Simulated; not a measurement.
## 3-layer 1T-CrSe2 (AA) in a perpendicular field

Aim: how the 3-layer 1T-CrSe2 (AA) screens a field along its normal, and what the field does to its bands. A positive field points along +c.

Main program and level: unnamed code; plane-wave DFT, PBE+U-D3(BJ), built-in PAW.

## Step 1: Starting point

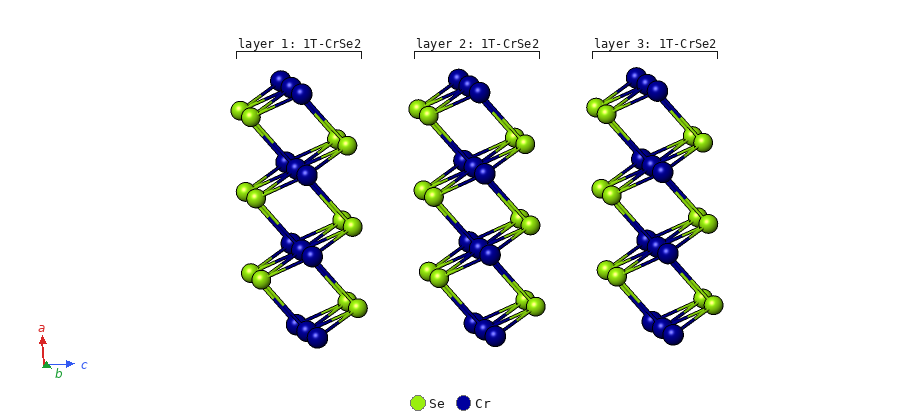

The cell as given, from the side, with the c axis across the page (selenium green, chromium blue). 3×2×1 cells are drawn. Some periodic images of atoms are drawn too.

The cell holds 9 atoms: 6 Se and 3 Cr. Cell: a = 3.210 Å, b = 3.210 Å, c = 63.006 Å, α = 90.0°, β = 90.0°, γ = 120.0°. Regions: layer 1: 1T-CrSe2, 3 atoms (2 Se and 1 Cr); layer 2: 1T-CrSe2, 3 atoms (2 Se and 1 Cr); layer 3: 1T-CrSe2, 3 atoms (2 Se and 1 Cr). Vacuum lies along c.

## Step 2: Relaxation

The starting cell is a guess, so the in-plane lattice and the atoms are relaxed first, with the slab cut off from its images along the normal.

Contents of input.yaml:

```yaml
crystal:
  lattice:
    - [3.21, 0.0, 0.0]
    - [-1.605, 2.7799415461, 0.0]
    - [0.0, 0.0, 63.0061754013]
  atoms:
    - { symbol: Se, position: [0.6666666667, 0.3333333333, 0.3729793127] }
    - { symbol: Cr, position: [0.0, 0.0, 0.398919033], spin: 3.0 }
    - { symbol: Se, position: [0.3333333333, 0.6666666667, 0.4248587533] }
    - { symbol: Se, position: [0.6666666667, 0.3333333333, 0.4740602797] }
    - { symbol: Cr, position: [0.0, 0.0, 0.5], spin: 3.0 }
    - { symbol: Se, position: [0.3333333333, 0.6666666667, 0.5259397203] }
    - { symbol: Se, position: [0.6666666667, 0.3333333333, 0.5751412467] }
    - { symbol: Cr, position: [0.0, 0.0, 0.601080967], spin: 3.0 }
    - { symbol: Se, position: [0.3333333333, 0.6666666667, 0.6270206873] }
  periodic: [true, true, false]
magnetization:
  spin_polarized: true
kpoints:
  mp_grid: { grid: [12, 12, 1] }
hamiltonian:
  xc: pbe
  dispersion: d3bj
  hubbard: { sites: [{ species: Cr, l: d, u_eff: 2.0 }] }
scf:
  occupations: { method: fermi_dirac, width: 0.05 }
  convergence: { dr2_threshold: 1.0e-09 }
relax:
  f_tol: 0.004
  max_steps: 90
  cell: {}
output:
  write_potential: true
  write_density: true
  volumetric_format: npy
```

Run with:

```console
$ dft run input.yaml --threads 8 --pin off --max-ram 12288MiB --backend cpu --events-out ev --progress --plain --runs-dir out
```

Numbers of over 12 decimals in the logs are rounded to 6 here.

Log:

```text
Warning: relax.cell: scf.convergence.dr2_threshold = 1e-9 eV is looser than the 1.33072873384e-10 eV advised for a relaxation that steers and ends on the stress (1e-10 eV for each atom of the cell: 9, times the square of relax.cell.stress_2d_tol = 0.05 N/m over 26.0 Å (the atoms' height at the walk's start and 5 Å past either face), 1.923e-2 GPa, over a crystal's default 0.05). What an SCF threshold leaves in a stress goes as its square root, and in the free energy as the threshold itself, and one threshold admits the most on a small cell: [figures from the program's tests cut] Set scf.convergence.dr2_threshold to 1.33072873384e-10 eV or tighter. [rest of the remark cut]
Se: projections on atomic orbitals take those of the free atom [Ar] 3d10 4s2 4p4, of charge +0.00 (hamiltonian.pseudopotentials.projection_atoms); the dataset's partial waves leave at most 2.3e-6 of an orbital's norm unspanned inside its sphere
Cr: projections on atomic orbitals take those of the free atom [Ne] 3s2 3p6 3d5 4s1, of charge +0.00 (hamiltonian.pseudopotentials.projection_atoms); the dataset's partial waves leave at most 7.0e-7 of an orbital's norm unspanned inside its sphere
Engine: dft, x86_64-unknown-linux-gnu
Pseudopotentials: kind: paw
Pseudopotential: Se, paw, valence charge 16, recommended cutoff 420 eV (normal), Se.paw
Pseudopotential: Cr, paw, valence charge 14, recommended cutoff 420 eV (normal), Cr.paw
Functional definition: PBE
  parameter kappa = 0.804
  parameter beta = 0.066725
  exchange = pbe_x(kappa = kappa, mu = beta*pi^2/3)
  correlation = pbe_c(beta = beta)
Crystal: 9 atoms, lattice volume = 562.243 Å³
Basis set: ecut = 420 eV, 11179 PW (Γ), exchange–correlation on 48×48×864 points (8 copies of the dense FFT grid, shifted against one another)
Bands: 89, of which v1, the nominal top of the filled ones, is band 69 counted from 1 (68 counted from 0)
Symmetry: 12 space group operations
Space group: P-3m1 (ITA 164), of the structure as read, at distance tolerance 8.3e-5 Å
Magnetic group: BNS 164.85 (UNI 1315), of the structure as read, at distance tolerance 8.3e-5 Å
k-points: 19 of 144
Non-local potential: Se, projectors of the file, l = 0: 2, l = 1: 2, l = 2: 3, l = 3: 1
Non-local potential: Cr, projectors of the file, l = 0: 3, l = 1: 2, l = 2: 3, l = 3: 1
PAW form: soft (Blöchl's): semilocal exchange-correlation on the pseudo side does not see the compensation charge
PAW one-centre angular grid: Se, 590 points (default); XC on 64 Gauss nodes
PAW one-centre angular grid: Cr, 590 points (default); XC on 64 Gauss nodes
Initial density: superposition of atomic densities (neutral atoms: chi_scale 0, normalization atom)
Starting moments: Σ|m| = 9 μB on 3 of 9 sites
Initial wavefunctions: pseudopotential atomic-orbital guess
Functional: x = pbe(κ = 0.804, μ = 0.219515), c = pbe(β = 0.066725)
SCF iter   1: F=—  HF=-42953.751590 eV  |F-HF|=—  |Δ(HF+E_count)|=         —  Δρ=5.17e-2 (↑5.17e-2 ↓3.12e-2)  dr2=4.73e1  dr2_m=9.86e-1  M=6.089 μB ∫|m|=7.954 μB  β_m=0.30  ethr=3.10e-3  ⟨swp⟩=12.4  Hψ=18330  notcnv=0  defer=51
preconditioner: auto → none  [metal: Δε(μ)=0.017 eV  Ē_g=9.817 eV  σ=0.050 eV  W_gap=0.08  n_scr=42 (ndim 8)  ℏωp=11.5 eV  f_vac=0.688  D(μ)=8.23/eV (n_scr^D=32)  sad-step TF]
SCF iter   2: F=—  HF=-42949.675589 eV  |F-HF|=—  |Δ(HF+E_count)|=    4.08e0  Δρ=3.02e-2 (↑3.02e-2 ↓9.21e-3)  dr2=8.47e0  dr2_m=1.34e0  M=7.663 μB ∫|m|=10.363 μB  β_m=1.00  ethr=3.10e-3  ⟨swp⟩=4.4  Hψ=8488  notcnv=0  defer=375
SCF iter   3: F=—  HF=-42949.347677 eV  |F-HF|=—  |Δ(HF+E_count)|=   3.28e-1  Δρ=8.53e-3 (↑8.53e-3 ↓5.49e-3)  dr2=1.41e0  dr2_m=3.64e-2  M=7.139 μB ∫|m|=10.352 μB  β_m=0.30  ethr=3.10e-3  ⟨swp⟩=3.7  Hψ=6188  notcnv=0  defer=382
SCF iter   4: F=—  HF=-42949.948721 eV  |F-HF|=—  |Δ(HF+E_count)|=   6.01e-1  Δρ=2.27e-2 (↑2.27e-2 ↓4.04e-3)  dr2=3.24e1  dr2_m=5.16e-1  M=7.131 μB ∫|m|=10.107 μB  β_m=0.30  ethr=1.02e-3  ⟨swp⟩=3.7  Hψ=6088  notcnv=0  defer=378
SCF iter   5: F=—  HF=-42949.622028 eV  |F-HF|=—  |Δ(HF+E_count)|=   3.27e-1  Δρ=8.63e-3 (↑8.63e-3 ↓3.17e-3)  dr2=4.66e0  dr2_m=1.16e-1  M=7.436 μB ∫|m|=10.560 μB  β_m=0.30  ethr=1.02e-3  ⟨swp⟩=4.0  Hψ=7121  notcnv=0  defer=361
SCF iter   6: F=—  HF=-42949.852796 eV  |F-HF|=—  |Δ(HF+E_count)|=   2.31e-1  Δρ=1.08e-2 (↑1.08e-2 ↓3.92e-3)  dr2=3.54e0  dr2_m=8.86e-2  M=7.462 μB ∫|m|=10.563 μB  β_m=0.30  ethr=1.02e-3  ⟨swp⟩=3.6  Hψ=5191  notcnv=0  defer=367
Mixer restart at iter 6: flushing history
spin-set hold released at iteration 6 (site moments contracting): the magnetisation degrees of freedom join the quasi-Newton model from the next iteration; the mixer history was flushed
SCF iter   7: F=—  HF=-42952.866394 eV  |F-HF|=—  |Δ(HF+E_count)|=    3.01e0  Δρ=4.98e-2 (↑4.98e-2 ↓1.14e-2)  dr2=8.79e1  dr2_m=2.09e0  M=6.724 μB ∫|m|=9.170 μB  β_m=0.09  ethr=1.02e-3  ⟨swp⟩=4.4  Hψ=8071  notcnv=0  defer=388  recentre
SCF iter   8: F=—  HF=-42949.871245 eV  |F-HF|=—  |Δ(HF+E_count)|=    3.00e0  Δρ=1.16e-2 (↑1.16e-2 ↓2.73e-3)  dr2=8.97e0  dr2_m=1.14e-1  M=7.411 μB ∫|m|=10.484 μB  β_m=0.10  ethr=1.02e-3  ⟨swp⟩=3.9  Hψ=7545  notcnv=0  defer=365
SCF iter   9: F=—  HF=-42949.614037 eV  |F-HF|=—  |Δ(HF+E_count)|=   2.57e-1  Δρ=5.13e-3 (↑5.13e-3 ↓1.06e-3)  dr2=3.33e-1  dr2_m=4.03e-2  M=7.422 μB ∫|m|=10.631 μB  β_m=0.25  ethr=1.02e-3  ⟨swp⟩=2.4  Hψ=4784  notcnv=0  defer=395
SCF iter  10: F=—  HF=-42949.649232 eV  |F-HF|=—  |Δ(HF+E_count)|=   3.52e-2  Δρ=2.63e-3 (↑2.63e-3 ↓1.91e-3)  dr2=1.66e-1  dr2_m=1.43e-2  M=7.378 μB ∫|m|=10.585 μB  β_m=0.25  ethr=2.41e-4  ⟨swp⟩=2.9  Hψ=4558  notcnv=0  defer=396
SCF iter  11: F=—  HF=-42949.670881 eV  |F-HF|=—  |Δ(HF+E_count)|=         —  Δρ=1.79e-3 (↑1.79e-3 ↓8.92e-4)  dr2=4.84e-2  dr2_m=6.33e-3  M=7.442 μB ∫|m|=10.634 μB  β_m=0.26  ethr=1.20e-4  ⟨swp⟩=3.2  Hψ=4430  notcnv=0  defer=396
Mixer restart at iter 11: flushing history
SCF iter  12: F=—  HF=-42949.754790 eV  |F-HF|=—  |Δ(HF+E_count)|=   8.39e-2  Δρ=4.67e-3 (↑4.67e-3 ↓1.32e-3)  dr2=2.48e0  dr2_m=2.29e-2  M=7.469 μB ∫|m|=10.584 μB  β_m=0.06  ethr=3.51e-5  ⟨swp⟩=3.1  Hψ=5506  notcnv=0  defer=391  recentre
SCF iter  13: F=—  HF=-42949.676073 eV  |F-HF|=—  |Δ(HF+E_count)|=   7.87e-2  Δρ=1.57e-3 (↑1.57e-3 ↓9.45e-4)  dr2=1.66e-1  dr2_m=4.53e-3  M=7.442 μB ∫|m|=10.626 μB  β_m=0.03  ethr=3.51e-5  ⟨swp⟩=2.9  Hψ=6199  notcnv=0  defer=396
SCF iter  14: F=—  HF=-42949.675109 eV  |F-HF|=—  |Δ(HF+E_count)|=   9.64e-4  Δρ=1.43e-3 (↑1.43e-3 ↓7.38e-4)  dr2=9.99e-3  dr2_m=5.41e-3  M=7.442 μB ∫|m|=10.635 μB  β_m=0.01  ethr=3.51e-5  ⟨swp⟩=1.9  Hψ=3667  notcnv=0  defer=396
[...]
SCF iter  19: F=—  HF=-42951.080130 eV  |F-HF|=—  |Δ(HF+E_count)|=   2.10e-7  Δρ=1.30e-5 (↑1.30e-5 ↓6.33e-6)  dr2=5.06e-6  dr2_m=1.16e-7  M=7.299 μB ∫|m|=11.305 μB  β_m=0.53  ethr=1.91e-9  ⟨swp⟩=3.1  Hψ=6791  notcnv=0  defer=384
SCF iter  20: F=—  HF=-42951.080130 eV  |F-HF|=—  |Δ(HF+E_count)|=   2.01e-7  Δρ=6.29e-6 (↑6.29e-6 ↓5.44e-6)  dr2=1.34e-5  dr2_m=1.88e-8  M=7.299 μB ∫|m|=11.305 μB  β_m=0.36  ethr=1.91e-9  ⟨swp⟩=2.9  Hψ=4348  notcnv=0  defer=384  recentre
SCF iter  21: F=—  HF=-42951.080130 eV  |F-HF|=—  |Δ(HF+E_count)|=   5.82e-7  Δρ=3.40e-6 (↑3.40e-6 ↓2.08e-6)  dr2=4.41e-7  dr2_m=1.21e-8  M=7.299 μB ∫|m|=11.305 μB  β_m=0.40  ethr=1.91e-9  ⟨swp⟩=2.9  Hψ=4550  notcnv=0  defer=384
SCF iter  22: F=—  HF=-42951.080130 eV  |F-HF|=—  |Δ(HF+E_count)|=   4.87e-9  Δρ=2.92e-6 (↑2.92e-6 ↓7.34e-7)  dr2=3.49e-7  dr2_m=1.06e-8  M=7.299 μB ∫|m|=11.305 μB  β_m=0.32  ethr=3.19e-10  ⟨swp⟩=2.9  Hψ=4769  notcnv=0  defer=384
SCF iter  23: F=—  HF=-42951.080130 eV  |F-HF|=—  |Δ(HF+E_count)|=   5.70e-9  Δρ=1.32e-6 (↑1.32e-6 ↓7.95e-7)  dr2=8.41e-8  dr2_m=1.67e-9  M=7.299 μB ∫|m|=11.305 μB  β_m=0.27  ethr=2.53e-10  ⟨swp⟩=2.0  Hψ=3720  notcnv=0  defer=384
SCF iter  24: F=—  HF=-42951.080130 eV  |F-HF|=—  |Δ(HF+E_count)|=  9.82e-10  Δρ=6.61e-7 (↑6.61e-7 ↓3.07e-7)  dr2=3.17e-9  dr2_m=1.28e-9  M=7.298 μB ∫|m|=11.305 μB  β_m=0.31  ethr=6.10e-11  ⟨swp⟩=2.2  Hψ=3956  notcnv=0  defer=384
SCF iter  25: F=—  HF=-42951.080130 eV  |F-HF|=—  |Δ(HF+E_count)|=   1.20e-9  Δρ=5.11e-7 (↑5.11e-7 ↓2.98e-7)  dr2=6.81e-9  dr2_m=8.39e-10  M=7.298 μB ∫|m|=11.305 μB  β_m=0.31  ethr=2.30e-12  ⟨swp⟩=3.1  Hψ=6074  notcnv=0  defer=384
iter 26 met the thresholds in force, and the SCF goes on: an eigenvalue changes by 0.25 meV, over its tolerance of 0.06 meV (output.eigenvalues, Limitations)
SCF iter  26: F=-42951.080130 eV  HF=-42951.080130 eV  |F-HF|=5.02e-10  |Δ(HF+E_count)|=  4.22e-10  Δρ=3.14e-7 (↑3.14e-7 ↓1.80e-7)  dr2=8.16e-10  dr2_m=3.29e-10  M=7.298 μB ∫|m|=11.305 μB  β_m=0.55  ethr=1.00e-12  ⟨swp⟩=2.0  Hψ=8262  notcnv=0
SCF iter  27: F=-42951.080130 eV  HF=-42951.080130 eV  |F-HF|=2.30e-9  |Δ(HF+E_count)|=  8.80e-10  Δρ=1.13e-7 (↑1.13e-7 ↓8.19e-8)  dr2=1.24e-9  dr2_m=1.29e-11  M=7.298 μB ∫|m|=11.305 μB  β_m=0.43  ethr=1.00e-12  ⟨swp⟩=2.2  Hψ=3926  notcnv=0  defer=384
SCF iter  28: F=-42951.080130 eV  HF=-42951.080130 eV  |F-HF|=3.03e-9  |Δ(HF+E_count)|=  8.00e-10  Δρ=5.44e-8 (↑5.44e-8 ↓5.12e-8)  dr2=3.34e-10  dr2_m=8.33e-12  M=7.298 μB ∫|m|=11.305 μB  ethr=1.00e-12  ⟨swp⟩=2.0  Hψ=8335  notcnv=0
WARN: dispersion: an atom stands within reach of a switch of its C6 between two reference coordination numbers of its element: through that C6 alone, e_disp changes by 0.025 eV or more while the distances to its neighbours run over a stretch of 0.05 Å that contains this geometry (sites counted from 0 in the run's list of atoms or, in a supercell that it derives, in that cell's: here a list of 9) — site 1 (Cr): coordination number 6.119 (about 5.91 to 6.33 with every neighbour 0.05 Å farther or nearer), switch near 6.223 between the references 1.827 (weight 1.00) and 10.619 (weight 0.00), e_disp changing by some 0.20 eV; [rest of the remark cut]
SCF 1 converged in 28 iterations: F = -42951.080130 eV  dr2 = 3.34e-10
a single-point calculation of the run's input, under the relaxation's own `scf.mixing.negative_modes` where the relaxation goes by `scf.lower_state_search: light` itself or types `scf.max_iter`, was made at the relaxed geometry, from the atoms, in 28 SCF iterations in all. It converged -0.0 meV from the relaxation's final energy, with moments (-0.23, 2.79, -0.24, -0.23, 2.76, -0.23, -0.24, 2.79, -0.23 Bohr magnetons, atom by atom), which does not count as lower, and the relaxation's result stands. No further magnetic order was relaxed to its end, and one can end lower (see `relax.adjacent_minimum`).
SCF converged after 14 iterations
an eigenvalue changed by more than its tolerance at an iteration that met the thresholds in force, so the SCF went on 4 times, its first undamped step at iteration 9: the last check found none over its tolerance
Magnetization: 7.2985 μB (72.6492 up, 65.3508 down)
Absolute magnetization: 11.2137 μB (∫|ρ↑−ρ↓|, with the PAW one-centre terms)
Spin contamination: 1.2136 ħ² per cell (⟨S²⟩ above its minimum at these occupations)
Per-site moments (μB) at R_I (Å): [(-0.228387, 1.036040), (2.791955, 1.031038), (-0.238268, 1.031038), (-0.231538, 1.029931), (2.763246, 1.029931), (-0.231538, 1.029931), (-0.238268, 1.031038), (2.791955, 1.031038), (-0.228387, 1.036040)]
Free energy (F): -42951.080130 eV
Harris-Foulkes:  -42951.080130 eV  (|F-HF|=9.24e-10)
Internal energy: -42951.047158 eV  (E = F + TS)
E sigma→0 (E₀):  -42951.063644 eV
Entropy (-TS):   -0.032972 eV (-3.664 meV/atom)
Fermi energy:    -5.841849 eV
--- Per-component energies (eV) ---
  E_band       = -5062.827227
  E_kinetic    = 1735.711131
  E_local      = -1693861.544175  (includes V_loc(G=0)·N_el)
  E_nonlocal   = -3325.627624
  E_hartree    = 845465.605941
  E_xc         = -1041.368571
  E_vxc        = -1119.473931  (∫ρ·V_xc dr)
  E_hubbard    = 3.931804  (on-site DFT+U / exact-exchange correction)
  E_vhub       = -6.775844  (the Hubbard potential's part of the band-sum identity)
  E_paw        = -15061.498377  (= ΣΔE_a)
  E_vpaw       = 583.673917  (= ΣTr[D̂ρ^β])
  E_aug_tail   = -0.002472  (compensation charges beyond the density's cutoff)
  E_ewald      = 823137.472298
  E_disp       = -3.727113  (pairwise vdW)
  E_smearing   = -0.032972  (= −TS)
  E_closure    = 0.000000  (closes the sum)
  Σ components = -42951.080130   (vs F -42951.080130, Δ=0.00e0)
--- Forces (eV/Å), atoms counted from 1 ---
  atom   1  Se    -0.00000000     0.00000000     0.00104825
  atom   2  Cr    -0.00000000    -0.00000000    -0.00193444
  atom   3  Se    -0.00000000    -0.00000000     0.00105439
  atom   4  Se     0.00000000     0.00000000    -0.00267896
  atom   5  Cr     0.00000000     0.00000000     0.00000000
  atom   6  Se    -0.00000000    -0.00000000     0.00267896
  atom   7  Se     0.00000000     0.00000000    -0.00105439
  atom   8  Cr     0.00000000     0.00000000     0.00193444
  atom   9  Se     0.00000000    -0.00000000    -0.00104825
  max |Σ_I F_I| component: 1.73e-18 eV/Å
--- 2D stress c σ (N/m, compression-positive) ---
        0.015963      -0.000000       0.000000
       -0.000000       0.015963      -0.000000
        0.000000      -0.000000       0.000000
  P = ½ c Tr σ = 0.0160 N/m
--- Band table (eV; the first three rows and the last of 38) ---
  k-point 0 ↑: bands = [... 65 lower, -6.8115, -6.8086, -5.7132, -5.0822, -5.0822, -4.8602, -4.8309, -4.8309, ... 16 higher]
  k-point 1 ↑: bands = [... 65 lower, -6.8383, -6.7991, -6.0788, -5.4476, -5.1374, -5.1262, -4.8942, -4.8780, ... 16 higher]
  k-point 2 ↑: bands = [... 65 lower, -7.0250, -6.7471, -6.2840, -5.9810, -5.7374, -5.3304, -5.1915, -5.0548, ... 16 higher]
  k-point 18 ↓: bands = [... 65 lower, -7.1400, -2.7412, -2.6015, -2.6015, -2.5841, -2.5822, -2.5541, -2.5541, ... 16 higher]
  the weakly bound empty levels are not read free of the cell's end (hubbard_term)
--- Relaxed structure (21 steps of the walk, 19 accepted, 2 SCFs on fresh bases) ---
  F+E_penalty+E_count = -42951.08012964 eV   max|allowed force component| = 2.679e-3 eV/Å   (the final SCF, on the basis selected at the relaxed cell)
  cell:  # Å, volume = 667.3485 Å³
    - [3.497192, 0, 0]
    - [-1.748596, 3.028657, 0]
    - [0, 0, 63.0061754013]
  atoms:
    - { symbol: Se, position: [0.666667, 0.333333, 0.388046] }
    - { symbol: Cr, position: [0, 0, 0.411754] }
    - { symbol: Se, position: [0.333333, 0.666667, 0.435138] }
    - { symbol: Se, position: [0.666667, 0.333333, 0.476689] }
    - { symbol: Cr, position: [0, 0, 0.5] }
    - { symbol: Se, position: [0.333333, 0.666667, 0.523311] }
    - { symbol: Se, position: [0.666667, 0.333333, 0.564862] }
    - { symbol: Cr, position: [0, 0, 0.588246] }
    - { symbol: Se, position: [0.333333, 0.666667, 0.611954] }
```

Wall time 3.8 min (8 threads of AMD EPYC 9B45 (Zen 5), shared host); peak memory 4.1 GiB; 29 min of CPU time.

Relaxation path (22 of 24):

```tsv
step	energy less that of the first step (eV)	largest force component (eV/Å)	volume (Å³)
1	0.0000	0.1703	562.24
2	-0.5211	0.0603	618.50
3	-0.6152	0.3722	635.17
4	-1.1092	0.4486	680.21
5	-1.2661	0.3303	668.05
6	-1.1356	2.3416	651.86
8	-1.3396	0.1922	667.01
9	-1.3220	1.6788	661.46
10	-1.3493	0.1453	667.12
11	-1.3501	0.4813	664.39
12	-1.3548	0.0847	666.36
13	-1.3556	0.0407	665.77
14	-1.3559	0.0226	664.96
15	-1.3559	0.0068	665.04
16	-1.3559	0.0059	665.00
17	-1.3560	0.0036	664.93
19	-1.3841	0.0071	666.94
20	-1.3841	0.0059	667.31
21	-1.3841	0.0045	667.36
22	-1.3841	0.0027	667.35
23*	-1.3842	0.0027	667.35
23*	-1.3842	0.0027	667.35
```

Relaxation steps marked * repeat the geometry before them on a plane-wave basis chosen anew for their cell, so energy and pressure can jump there. Other such steps can lie between the rows shown. Relaxation steps 6, 9 were tried and not accepted.

Forces are held to the 12 operations that the run works with; a distortion that breaks them can't arise in this run.

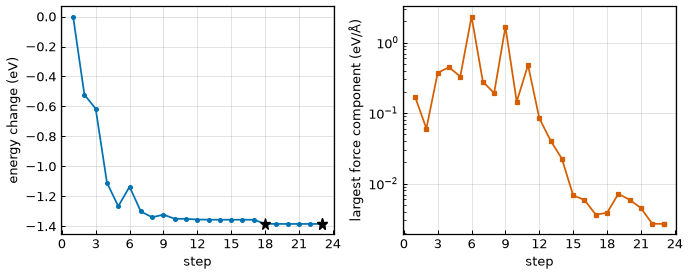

Energy and largest force along the relaxation. Stars mark steps on a basis chosen anew.

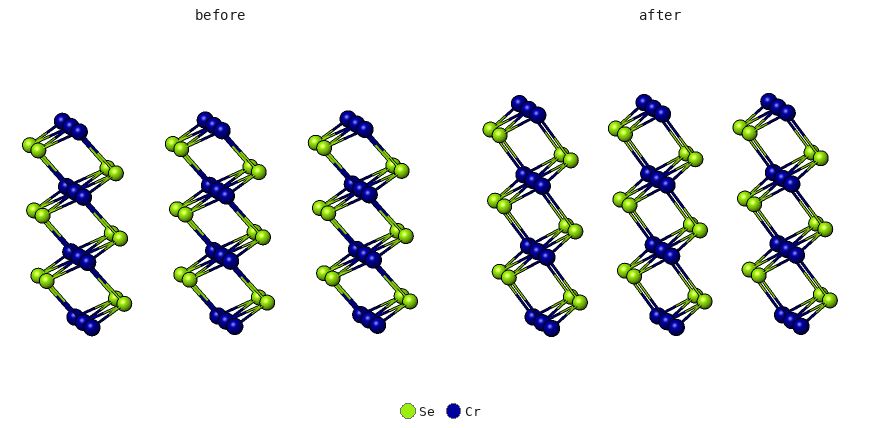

The structure before and after the relaxation, drawn at the same scale.

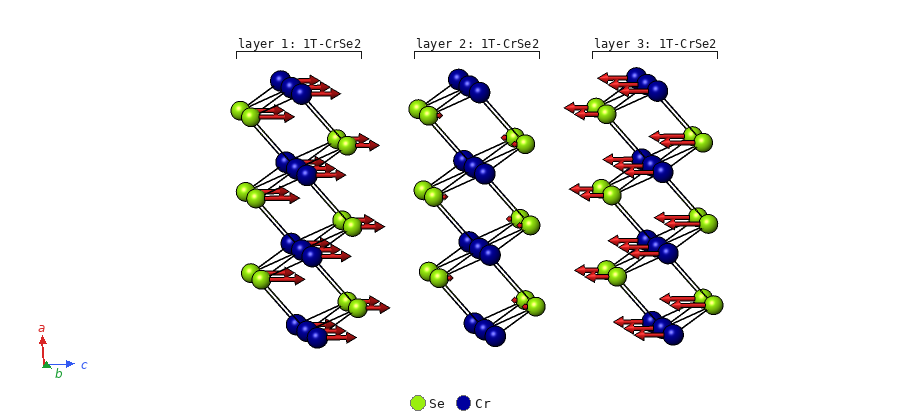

Displacements in the relaxation, exaggerated, measured against the changing cell; the longest in the cell stands for 0.95 Å. 3×2×1 cells are drawn. Some periodic images of atoms are drawn too.

```tsv
cell as run	before	after	change
a (Å)	3.210	3.497	+8.9 %
b (Å)	3.210	3.497	+8.9 %
```

The atoms that moved most (Å, along periodic axes as changes of fractional coordinates times the final cell, across vacuum about the mean position):

```tsv
atom	dx	dy	dz	length
Se9	0.000	0.000	-0.949	0.949
Se1	0.000	0.000	0.949	0.949
Cr8	0.000	0.000	-0.809	0.809
Cr2	0.000	0.000	0.809	0.809
Se7	0.000	0.000	-0.648	0.648
Se3	0.000	0.000	0.648	0.648
Se6	0.000	0.000	-0.166	0.166
Se4	0.000	0.000	0.166	0.166
```

Numbers from this step:

* energy at zero smearing: -42951.0636 eV
* total moment: 7.298 μB

[end of part 1 of 4]

[Logs are printed without paths, hosts, clocks, repeated set-up lines and the standing remarks that a program may print on its own settings, such as how far it seeks lower states.]

[Hosts, paths, dates, database ids (printed as entryN), source tags and the programs' standing remarks are cut or masked in the printed files.]

[Maps of the electrostatic potential energy from the program leave out the sawtooth potential of an applied field or a dipole correction, so their vacuum need not be flat; planar profiles and work functions include it.]
